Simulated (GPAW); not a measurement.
## A GW chain in GPAW: PtSeS (1T monolayer)

Wanted: ground state, empty states, screening and self-energy for PtSeS (1T monolayer).

Method: LDA and many-body steps on it, plane waves, in GPAW 26.7.0.

## 1. Set-up

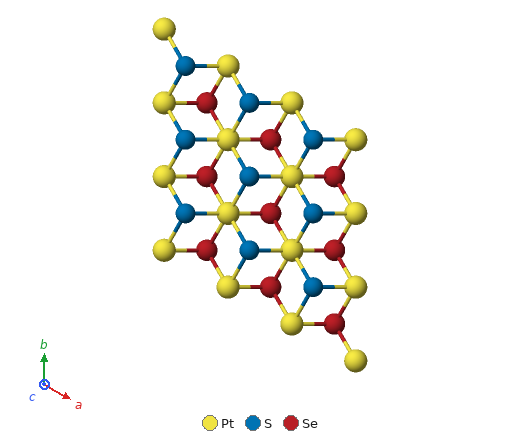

Start, viewed from above; platinum yellow, sulfur blue, selenium red. 3×3×1 cells are drawn. Some periodic images of atoms are drawn too.

The cell holds 3 atoms: 1 Pt, 1 S and 1 Se. Its edges and angles: a = 3.660 Å, b = 3.660 Å, c = 13.600 Å, α = 90.0°, β = 90.0°, γ = 120.0°. It derives from PtSeS. Vacuum lies along c.

The start is a generated structure, not a measured one. Spin-orbit coupling is left out unless a step names it.

## 2. Relaxation

This step: GPAW 26.7.0; DFT, LDA, plane waves, PAW.

Gaps follow bond lengths, so the structure is brought to rest first.

run.py reads:

```python
import json
import numpy as np
from gpaw.mpi import world
from ase import Atoms
from ase.constraints import FixSymmetry
from ase.filters import FrechetCellFilter
from ase.optimize import BFGS
from gpaw import GPAW, PW, FermiDirac

atoms = Atoms(['Pt', 'S', 'Se'],
    cell=[[3.6600000000, 0.0000000000, 0.0000000000],
      [-1.8300000000, 3.1696529779, 0.0000000000],
      [0.0000000000, 0.0000000000, 13.6000000000]],
    scaled_positions=[[0.0000000000, 0.0000000000, 0.5000000000],
      [0.3333333333, 0.6666666667, 0.5941176470],
      [0.6666666667, 0.3333333333, 0.4058823530]],
    pbc=(True, True, False))
atoms.set_constraint(FixSymmetry(atoms))
atoms.calc = GPAW(mode=PW(550),
    xc='LDA',
    kpts={'size': (9, 9, 1), 'gamma': True},
    occupations=FermiDirac(0.02),
    convergence={'density': 1e-5},
    txt='relax.txt')
steps = []
opt = BFGS(FrechetCellFilter(atoms, mask=[1, 1, 0, 0, 0, 1]), logfile='bfgs.log')
opt.attach(lambda: steps.append([atoms.get_potential_energy(), atoms.cell[:], atoms.positions.copy(), atoms.get_forces()]))
converged = opt.run(fmax=0.03, steps=50)
res = {'converged': bool(converged), 'steps': steps, 'cell': atoms.cell[:], 'frac': atoms.get_scaled_positions()}

if world.rank == 0:
    with open('result.json', 'w') as f:
        json.dump(res, f, default=lambda x: x.tolist())
```

Command:

```
$ mpirun -n 8 gpaw python run.py
```

Numbers of over 12 decimals in the logs are rounded to 6 here.

Log:

```text
Step     Time          Energy          fmax
BFGS:    0       -17.611063        1.271186
BFGS:    1       -17.667447        0.912534
BFGS:    2       -17.724878        0.232828
[...]
BFGS:    6       -17.727486        0.072450
BFGS:    7       -17.727683        0.019282
```

It took 2.1 min on 8 MPI ranks of Arm Neoverse V1, shared host; peak memory 1.7 GiB; 13 min of CPU time.

Relaxation path:

| step | energy less that of the first step (eV) | largest force (eV/Å) |
| --- | --- | --- |
| 1 | 0.0000 | 1.2712 |
| 2 | -0.0564 | 0.9125 |
| 3 | -0.1138 | 0.2328 |
| 4 | -0.1155 | 0.0528 |
| 5 | -0.1157 | 0.0483 |
| 6 | -0.1163 | 0.0814 |
| 7 | -0.1164 | 0.0725 |
| 8 | -0.1166 | 0.0193 |

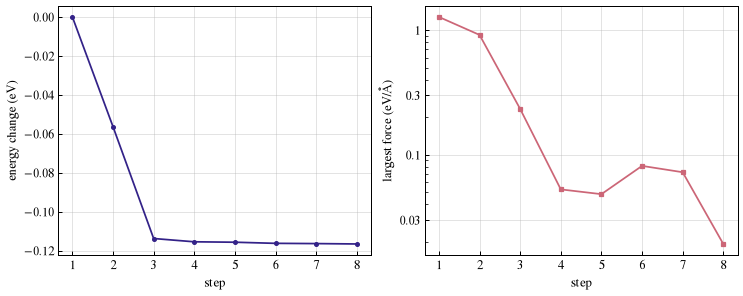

Energy and largest force along the relaxation.

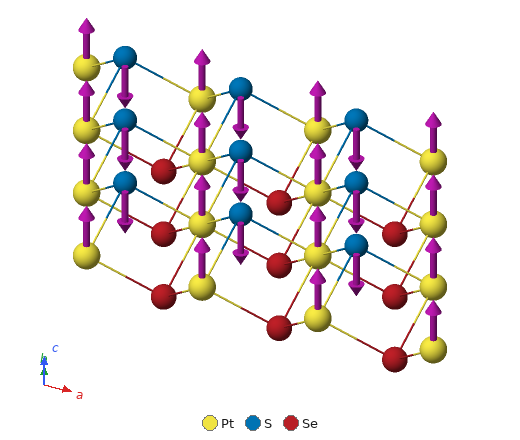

Displacements in the relaxation, exaggerated; the longest in the cell stands for 0.05 Å. 3×3×1 cells are drawn. Some periodic images of atoms are drawn too.

The atoms that moved most (Å):

| atom | dx | dy | dz | length |
| --- | --- | --- | --- | --- |
| S2 | 0.000 | 0.000 | -0.047 | 0.047 |
| Pt1 | 0.000 | 0.000 | 0.045 | 0.045 |

The relaxed structure:

```xyz
3
Lattice="3.5848 0.0000 0.0000 -1.7924 3.1045 0.0000 0.0000 0.0000 13.6000" Properties=species:S:1:pos:R:3
Pt    0.0000    0.0000    6.8452
S     0.0000    2.0697    8.0327
Se    1.7924    1.0348    5.5221
```

## 3. Ground state

The ground-state density comes first.

run.py reads:

```python
import json
import numpy as np
from gpaw.mpi import world
from ase import Atoms
from gpaw import GPAW, PW, FermiDirac

atoms = Atoms(['Pt', 'S', 'Se'],
    cell=[[3.5847789864, 0.0000000000, 0.0000000000],
      [-1.7923894932, 3.1045096691, 0.0000000000],
      [0.0000000000, 0.0000000000, 13.6000000000]],
    scaled_positions=[[0.0000000000, 0.0000000000, 0.5033262179],
      [0.3333333333, 0.6666666667, 0.5906378136],
      [0.6666666667, 0.3333333333, 0.4060377011]],
    pbc=(True, True, False))
calc = GPAW(mode=PW(450),
    xc='LDA',
    kpts={'size': (12, 12, 1), 'gamma': True},
    occupations=FermiDirac(0.001),
    nbands=-7,
    convergence={'density': 1e-6, 'bands': -3},
    maxiter=100,
    txt='gs.txt')
atoms.calc = calc
res = {'energy': atoms.get_potential_energy(), 'forces': atoms.get_forces(), 'stress': atoms.get_stress()}
kpts = calc.get_ibz_k_points()
res['kpts'] = kpts
res['eigenvalues'] = [calc.get_eigenvalues(kpt=k) for k in range(len(kpts))]
res['n_electrons'] = calc.get_number_of_electrons()
calc.write('gs.gpw')

if world.rank == 0:
    with open('result.json', 'w') as f:
        json.dump(res, f, default=lambda x: x.tolist())
```

Command:

```
$ mpirun -n 8 gpaw python run.py
```

Log:

```text
__  _  _
 | _ |_)|_||  |
 |__||  | ||/\| - 26.7.0

Input parameters:
  mode=PW(ecut=450.000000),
  convergence={'density': 1e-06, 'bands': -3},
  kpts=MonkhorstPack(size=(12, 12, 1), gamma=True),
  maxiter=100,
  nbands=-7,
  occupations=Occupations(name='fermi-dirac', width=0.001, fixmagmom=False),
  xc=XC(name='LDA')
  [... matrices ...]
Diagonalizing LCAO Hamiltonian
Converting LCAO to pw mode

         S

       Pt
            Se

Atoms  # Å, Bohr magnetons
|   | symbol |         x |        y |        z |    initial magnetic moments |
| 0 |     Pt |  0.000000 | 0.000000 | 6.845237 | ( 0.0000,  0.0000,  0.0000) |
| 1 |      S | -0.000000 | 2.069673 | 8.032674 | ( 0.0000,  0.0000,  0.0000) |
| 2 |     Se |  1.792389 | 1.034837 | 5.522113 | ( 0.0000,  0.0000,  0.0000) |

Unit cell  # Å
| periodic |         x |        y |         z |   lengths |     angles |
|      yes |  3.584779 | 0.000000 |  0.000000 |  3.584779 |  90.000000 |
|      yes | -1.792389 | 3.104510 |  0.000000 |  3.584779 |  90.000000 |
|       no |  0.000000 | 0.000000 | 13.600000 | 13.600000 | 120.000000 |

Number of symmetries: 6
Symmetry operations  # r_c * U_cc + t_c -> r_c
|   | kind |            matrix            |
| 0 |  σ   |  1, 1, 0,  0,-1, 0,  0, 0, 1 |
| 1 |  E   |  1, 0, 0,  0, 1, 0,  0, 0, 1 |
| 2 |  C3  |  0, 1, 0, -1,-1, 0,  0, 0, 1 |
| 3 |  σ   |  0,-1, 0, -1, 0, 0,  0, 0, 1 |
| 4 |  σ   | -1, 0, 0,  1, 1, 0,  0, 0, 1 |
| 5 |  C3  | -1,-1, 0,  1, 0, 0,  0, 0, 1 |

BZ-sampling:
  Number of BZ points: 144
  Number of IBZ points: 19

  Monkhorst-Pack size: [12, 12, 1]
  Monkhorst-Pack shift: [0.041667, 0.041667, 0.0]

K-points  # in reciprocal-cell coordinates
|     |                                coordinates |     weight |
|   0 | ( -0.00000000,  -0.00000000,   0.00000000) | 0.00694444 |
|   1 | (  0.08333333,  -0.00000000,   0.00000000) | 0.04166667 |
|   2 | (  0.16666667,  -0.08333333,   0.00000000) | 0.04166667 |
|   3 | (  0.16666667,  -0.00000000,   0.00000000) | 0.04166667 |
|   4 | (  0.25000000,  -0.08333333,   0.00000000) | 0.08333333 |
|   5 | (  0.25000000,  -0.00000000,   0.00000000) | 0.04166667 |
|   6 | (  0.33333333,  -0.16666667,   0.00000000) | 0.04166667 |
|   7 | (  0.33333333,  -0.08333333,   0.00000000) | 0.08333333 |
|   8 | (  0.33333333,  -0.00000000,   0.00000000) | 0.04166667 |
|   9 | (  0.33333333,   0.33333333,   0.00000000) | 0.01388889 |
| ... |                                            |            |
|  18 | (  0.50000000,   0.50000000,   0.00000000) | 0.02083333 |

Plane wave coefficients: 3299
Cutoff: 450.000000 eV

Spin-components: 1 (collinear spins)
Bands:           21
Projectors:      16
Spin-degeneracy: 2
Datatype:        complex128

  Storage: CPU
  Wave functions: 21_060_816 bytes (2_632_602 per core)
  Projectors: 28_081_088 bytes (3_510_136 per core)
  [... matrices ...]
Parallelization:
  kpt:    4
  domain: 2
  band:   1

Density:
  Valence electrons: 28.0
  Components: 1
  Grid points: [18 18 70]
  Charge: 0.0  # |e|

Potential:
  Grid points: [18 18 70]

species:
  Pt:
    name:    Platinum
    Z:       78.0
    valence: 16
    core:    62
    charge:  0.0  # [|e|]
    compensation charges:
      type: gauss
      rc: 0.41  # [Å]
      lmax: 2
    cutoffs:
      filter: 2.26  # [Å]
      core: 2.26  # [Å]
    projectors
    | kind |    occ | energy [eV] | rcut [Å] |
    |   6s |  1.000 |      -5.930 |    1.307 |
    |   5p |  6.000 |     -56.318 |    1.371 |
    |   6p |  0.000 |      -0.962 |    1.371 |
    |   5d |  9.000 |      -6.387 |    1.307 |
    |    s |        |      21.281 |    1.307 |
    |    d |        |      20.825 |    1.307 |

    Using partial waves for Pt as LCAO basis

  S:
    name:    Sulfur
    Z:       16.0
    valence: 6
    core:    10
    charge:  0.0  # [|e|]
    compensation charges:
      type: gauss
      rc: 0.24  # [Å]
      lmax: 2
    cutoffs:
      filter: 1.77  # [Å]
      core: 1.66  # [Å]
    projectors
    | kind |    occ | energy [eV] | rcut [Å] |
    |   3s |  2.000 |     -17.278 |    0.974 |
    |   3p |  4.000 |      -7.106 |    0.979 |
    |    s |        |       9.933 |    0.974 |
    |    p |        |      20.105 |    0.979 |
    |    d |        |       0.000 |    0.900 |

    Using partial waves for S as LCAO basis

  Se:
    name:    Selenium
    Z:       34.0
    valence: 6
    core:    28
    charge:  0.0  # [|e|]
    compensation charges:
      type: gauss
      rc: 0.27  # [Å]
      lmax: 2
    cutoffs:
      filter: 1.77  # [Å]
      core: 2.67  # [Å]
    projectors
    | kind |    occ | energy [eV] | rcut [Å] |
    |   4s |  2.000 |     -17.472 |    0.847 |
    |   4p |  4.000 |      -6.656 |    1.005 |
    |    s |        |       9.739 |    0.847 |
    |    p |        |      20.555 |    1.005 |
    |    d |        |       0.000 |    0.847 |

    Using partial waves for Se as LCAO basis

Reference energy: -576938.506453  # eV

eigensolver:
  PPCG
  Converge bands: -3
  niter=2

density mixing:
  MSR1-Mixer
  Pratt-step length: 0.05
  Maximum mixing coefficient: 0.75
  Old densities: 10
  SVD Regularization: 0.005
  Good broyden scale: 1.0
  Trust region scale: 1.0
  Backstep threshold: 4.0
  History deletion threshold: 6.0
  Fourier metric: weight=20.0, sigma=0.015

occupation numbers:
  Fermi-Dirac:
    width: 0.0010  # eV

poisson solver:
  ecut: 3600.000000  # eV

xc functional:
  name: None

Initialization done in: 5.095 s

convergence criteria:
- Maximum integral of absolute [dens]ity change: 1e-06 electrons / valence electron
- Maximum [total energy] change in last 3 cyles: 0.0005 eV / valence electron
- Maximum integral of absolute [eigenst]ate change: 4e-08 eV^2 / valence electron
maximum number of iterations: 100

SCF iterations
|iter     |     time |      energy | eigst |  dens |
|iter:   1|  |  -19.019934 | +0.76 |       |
|iter:   2|  |  -18.603754 | -0.57 | -1.09 |
|iter:   3|  |  -17.783706 | -0.87 | -1.15 |
|iter:   4|  |  -17.765035 | -1.64 | -1.61 |
|iter:   5|  |  -17.742330 | -1.53 | -1.76 |
|iter:   6|  |  -17.709938 | -2.31 | -1.88 |
|iter:   7|  |  -17.709451 | -3.74 | -2.71 |
|iter:   8|  |  -17.709433c| -4.69 | -3.17 |
|iter:   9|  |  -17.709436c| -5.48 | -3.94 |
|iter:  10|  |  -17.709436c| -6.15 | -4.56 |
|iter:  11|  |  -17.709437c| -6.69 | -4.91 |
|iter:  12|  |  -17.709437c| -7.27 | -5.40 |
|iter:  13|  |  -17.709437c| -7.60c| -6.29c|

Converged in 13 steps
SCF loop duration: 43.051 s (3.312 s/step)
Energy contributions relative to reference atoms: (reference = -576938.506453)
  [... matrices ...]
Energy contributions:
  Kinetic:           7.410037
  Coulomb:          -9.089310
  Zero:             -0.550245
  External:          0.000000
  Xc:              -15.479919
  Entropy:          -0.000000
  Spinorbit:         0.000000
  ----------------------------
  Free energy:     -17.709437
  Extrapolated:    -17.709437

dipole moment: (-5.744916, -11.041034, -0.064607)  # |e|*Ang

Fermi level: 0.204
Eigenvalues  # (at kpt = [-0.000, -0.000, 0.000])
| band index |      eig [eV] | occ [0-2] |
|          0 |       -54.236 |     2.000 |
|        ... |               |           |
|          6 |        -6.917 |     2.000 |
|          7 |        -6.675 |     2.000 |
|          8 |        -4.352 |     2.000 |
|          9 |        -4.351 |     2.000 |
|         10 |        -2.467 |     2.000 |
|         11 |        -1.901 |     2.000 |
|         12 |        -1.369 |     2.000 |
|         13 |        -1.369 |     2.000 |
|         14 |         1.989 |     0.000 |
[...]
|         19 |         5.298 |     0.000 |
|         20 |         7.354 |     0.000 |

Gap: 1.522 eV
Transition (v -> c):
  (s=0, k=6, n=13, [0.33, -0.17, 0.00]) -> (s=0, k=5, n=14, [0.25, -0.00, 0.00])
Direct/indirect transitions are different
Direct gap: 1.702 eV
Transition at: (s=0, k=4, n=13, [0.25, -0.08, 0.00])
vacuum-level: 4.931  # V

Forces  # eV/Ang
|        x |       y |        z |
|  0.00000 | 0.00000 |  0.01788 |  # Pt   0
| -0.00000 | 0.00000 | -0.00011 |  # S    1
|  0.00000 | 0.00000 | -0.01781 |  # Se   2

Force computation time: 0.146  # s

Stress tensor  # eV/Ang^3
|         x |         y |        z |
|  0.000406 | -0.000000 | 0.000000 |
| -0.000000 |  0.000406 | 0.000000 |
|  0.000000 |  0.000000 | 0.000680 |

Stress computation time: 1.394  # s

# Writing to gs.gpw (mode='')
  [... matrices ...]
```

Elapsed: 57 s, on 8 MPI ranks; peak memory 1.3 GiB; 3.1 min of CPU time.

This step gave:

```yaml
total_energy: -17.71 eV
gap: 1.522 eV
k_of_the_valence_top: 0.3333, -0.1667, 0
k_of_the_conduction_bottom: 0.25, 0, 0
least_direct_gap: 1.702 eV
```

The gap is indirect, with the least direct gap 0.18 eV higher.

## 4. Bands along the symmetry lines

The cheap functional maps the bands first; the places of the edges decide which points the dearer methods must see.

run.py reads:

```python
import json
import numpy as np
from gpaw.mpi import world
from gpaw import GPAW

path = [[0.000000, 0.000000, 0.000000],
    [0.062500, 0.000000, 0.000000],
    [0.125000, 0.000000, 0.000000],
    [0.187500, 0.000000, 0.000000],
    [0.250000, 0.000000, 0.000000],
    [0.312500, 0.000000, 0.000000],
    [0.375000, 0.000000, 0.000000],
    [0.437500, 0.000000, 0.000000],
    [0.500000, 0.000000, 0.000000],
    [0.479167, 0.041667, 0.000000],
    [0.458333, 0.083333, 0.000000],
    [0.437500, 0.125000, 0.000000],
    [0.416667, 0.166667, 0.000000],
    [0.395833, 0.208333, 0.000000],
    [0.375000, 0.250000, 0.000000],
    [0.354167, 0.291667, 0.000000],
    [0.333333, 0.333333, 0.000000],
    [0.291667, 0.291667, 0.000000],
    [0.250000, 0.250000, 0.000000],
    [0.208333, 0.208333, 0.000000],
    [0.166667, 0.166667, 0.000000],
    [0.125000, 0.125000, 0.000000],
    [0.083333, 0.083333, 0.000000],
    [0.041667, 0.041667, 0.000000],
    [0.000000, 0.000000, 0.000000]]
calc = GPAW('gs.gpw').fixed_density(kpts=path,
    symmetry='off',
    nbands=24,
    convergence={'bands': 20},
    txt='bands.txt')
res = {}
kpts = calc.get_ibz_k_points()
res['kpts'] = kpts
res['eigenvalues'] = [calc.get_eigenvalues(kpt=k) for k in range(len(kpts))]
res['n_electrons'] = calc.get_number_of_electrons()

if world.rank == 0:
    with open('result.json', 'w') as f:
        json.dump(res, f, default=lambda x: x.tolist())
```

Command:

```
$ mpirun -n 8 gpaw python run.py
```

Log:

```text
Diagonalizing LCAO Hamiltonian
Converting LCAO to pw mode
convergence criteria:
- Maximum integral of absolute [eigenst]ate change: 4e-08 eV^2 / valence electron
maximum number of iterations: 100

SCF iterations
|iter     |     time |      energy | eigst |  dens |
|iter:   1|  |             | +1.27 |       |
|iter:   2|  |             | +0.07 |       |
|iter:   3|  |             | -1.28 |       |
[...]
|iter:  10|  |             | -6.60 |       |
|iter:  11|  |             | -7.16 |       |
|iter:  12|  |             | -7.69c|       |
SCF steps: 12
  __  _  _
 | _ |_)|_||  |
 |__||  | ||/\| - 26.7.0

Input parameters:
  mode=PW(ecut=450.000000),
  convergence={'bands': 20},
  gpts=array([18, 18, 70]),
  kpts=KPoints(kpts=array([[0.      , 0.      , 0.      ],
         [0.0625  , 0.      , 0.      ],
         [0.125   , 0.      , 0.      ],
         [0.1875  , 0.      , 0.      ],
[...]
[0.479167, 0.041667, 0.      ],
         [0.458333, 0.083333, 0.      ],
[...]
[0.416667, 0.166667, 0.      ],
[...]
[0.25    , 0.25    , 0.      ],
[...]
[0.125   , 0.125   , 0.      ],
         [0.083333, 0.083333, 0.      ],
         [0.041667, 0.041667, 0.      ],
         [0.      , 0.      , 0.      ]])),
  maxiter=100,
  nbands=24,
  occupations=Occupations(name='fermi-dirac', width=0.001, fixmagmom=False),
  parallel={},
  symmetry=Symmetry(point_group=False, time_reversal=False),
  xc=XC(name='LDA')
  [... matrices ...]
timing:  # [seconds]
  Total: 0.095  # ━━━━━━━━━━━━━━━━━━━━━━━━━━━━━━━━━━━━━━━━━━━━━━━━━━━━━━━━━━━
```

Wall time 68 s (8 MPI ranks); peak memory 1.4 GiB.

Numbers from this step:

- gap: 1.513 eV
- k of the valence top: 0.125, 0.125, 0
- k of the conduction bottom: 0.25, 0, 0
- least direct gap: 1.696 eV

The gap is 1.513 eV, −0.010 eV from the run before at this level.

Electronic bands along the path, in eV, zero at the top of the highest filled band:

| point | band 11 | band 12 | band 13 | band 14 | band 15 | band 16 | band 17 | band 18 |
| --- | --- | --- | --- | --- | --- | --- | --- | --- |
| Γ | -1.23 | -0.66 | -0.13 | -0.13 | 3.23 | 3.23 | 4.88 | 5.56 |
| M | -2.42 | -2.01 | -1.99 | -1.44 | 2.67 | 2.94 | 5.04 | 6.28 |
| K | -2.85 | -2.31 | -1.06 | -0.79 | 1.67 | 2.19 | 6.53 | 8.45 |
| Γ | -1.23 | -0.66 | -0.13 | -0.13 | 3.23 | 3.23 | 4.88 | 5.56 |

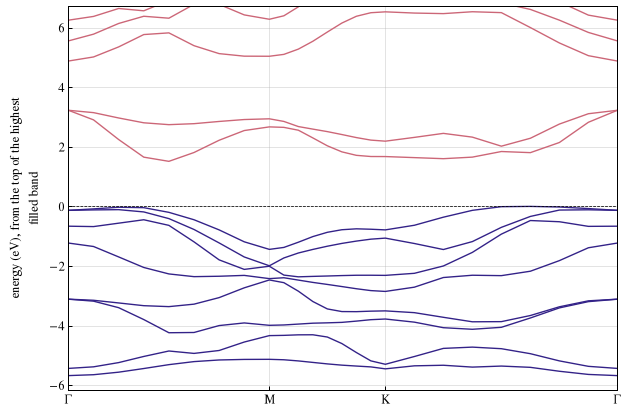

Electronic bands along the path; lines of filled and empty bands in two colours.

## 5. Empty states on the mesh, 12×12×1 mesh, 255 bands

The sums over transitions need many empty states on a uniform mesh; this step solves for them.

run.py reads:

```python
import json
import numpy as np
from gpaw.mpi import world
from gpaw import GPAW

calc = GPAW('gs.gpw').fixed_density(kpts={'size': (12, 12, 1), 'gamma': True},
    parallel={'domain': 1, 'band': 1},
    txt='nscf.txt')
calc.diagonalize_full_hamiltonian(nbands=255)
calc.write('full.gpw', mode='all')
res = {}
kpts = calc.get_ibz_k_points()
res['kpts'] = kpts
res['eigenvalues'] = [calc.get_eigenvalues(kpt=k) for k in range(len(kpts))]
res['n_electrons'] = calc.get_number_of_electrons()

if world.rank == 0:
    with open('result.json', 'w') as f:
        json.dump(res, f, default=lambda x: x.tolist())
```

Command:

```
$ mpirun -n 8 gpaw python run.py
```

Log:

```text
Diagonalizing LCAO Hamiltonian
Converting LCAO to pw mode
convergence criteria:
- Maximum integral of absolute [eigenst]ate change: 4e-08 eV^2 / valence electron
maximum number of iterations: 100

SCF iterations
|iter     |     time |      energy | eigst |  dens |
|iter:   1|  |             | +0.75 |       |
|iter:   2|  |             | -0.46 |       |
|iter:   3|  |             | -1.60 |       |
[...]
|iter:  10|  |             | -6.60 |       |
|iter:  11|  |             | -7.12 |       |
|iter:  12|  |             | -7.55c|       |
SCF steps: 12
  __  _  _
 | _ |_)|_||  |
 |__||  | ||/\| - 26.7.0

Input parameters:
  mode=PW(ecut=450.000000),
  convergence={'density': 1e-06, 'bands': -3},
  gpts=array([18, 18, 70]),
  kpts=MonkhorstPack(size=(12, 12, 1), gamma=True),
  maxiter=100,
  nbands=21,
  occupations=Occupations(name='fermi-dirac', width=0.001, fixmagmom=False),
  parallel={'domain': 1, 'band': 1},
  xc=XC(name='LDA')
Matrix size: 3299x3299
# Writing to full.gpw (mode='all')
  [... matrices ...]

timing:  # [seconds]
  Total: 204.962  # ━━━━━━━━━━━━━━━━━━━━━━━━━━━━━━━━━━━━━━━━━━━━━━━━━━━━━━━━━
```

It took 3.7 min on 8 MPI ranks; peak memory 7.9 GiB.

Numbers from this step:

```
gap                                                           : 1.522 eV
k of the valence top                                          : 0.3333, -0.1667, 0
k of the conduction bottom                                    : 0.25, 0, 0
least direct gap                                              : 1.702 eV
k points computed                                             : 19
lowest point of the top converged band, above the valence top : 76.7539 eV
```

On this mesh the gap is 1.522 eV.

(Continued in part 2 of 2.)

[Paths, hosts, dates, memory and timing lines, banners, echoed tables and standing remarks are left out of the program output.]

[Logs are printed without paths, hosts, clocks, repeated set-up lines and the standing remarks that a program may print on its own settings, such as how far it seeks lower states.]

[Runs of the session that timed out or met a known fault of the program may be left out.]

[Hosts, paths, dates, database ids (printed as entryN), source tags and the programs' standing remarks are cut or masked in the printed files.]
